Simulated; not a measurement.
The calculation's input:

```
crystal:
  periodic: [false, false, false]
  atoms:
    - symbol: C
      position_ang: [-1.084357, 1.516508, 1.161109]
    - symbol: Al
      position_ang: [-0.153114, 0.328555, 2.404192]
    - symbol: "N"
      position_ang: [-1.705913, 2.230353, 0.481517]
    - symbol: H
      position_ang: [1.258492, -0.219356, 1.907961]
basis:
  gaussian:
    orbitals: def2-TZVPD
magnetization:
  spin_polarized: true
  initial_magnetization: 1
hamiltonian:
  xc: pbe0
output: {forces: true, orbitals: {seedname: orbitals}}
```

Run with:

```sh
dft run input.yaml --threads 1 --pin off --max-ram 2610MiB --events-out events.jsonl --progress --plain --runs-dir runs
```

Geometry: B3LYP-D3(BJ)/def2-SVP.

Computed with an electronic-structure code, isolated molecule in a Gaussian basis; Kohn-Sham density functional theory, functional PBE0.

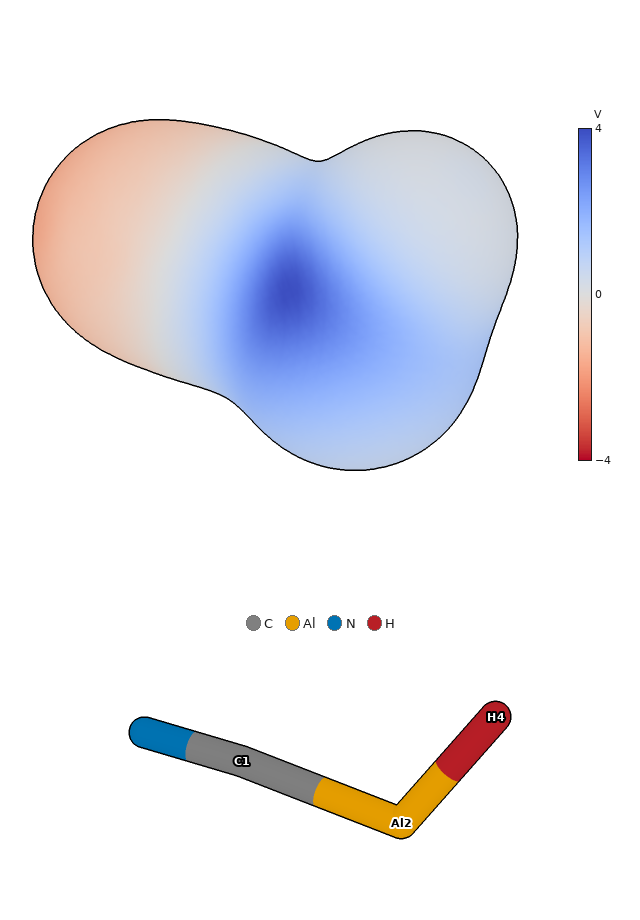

CHAlN (SMILES N#[C][AlH]) (doublet). The molecular electrostatic potential painted on the density surface at 0.002 e/bohr³, seen at a tilt; red is negative and blue positive. The bare structure is drawn below in the same view.

Question: Which sites attract a positive test charge, and which a negative one?

Answer: A positive charge is drawn to the negative regions and a negative charge to the positive ones. The most negative region (about −1.8 V) lies over N3, the most positive (about +3.9 V) over Al2. N3 is a likely acceptor of a hydrogen bond.

Question: How polar is the molecule by this calculation?

Answer: Its dipole moment is 3.72 D.

Run time: the run behind this (4 atoms in its input) took 5.1 s on one thread of Arm Neoverse V2. The host was shared, so the time is rough. The program was a development build.
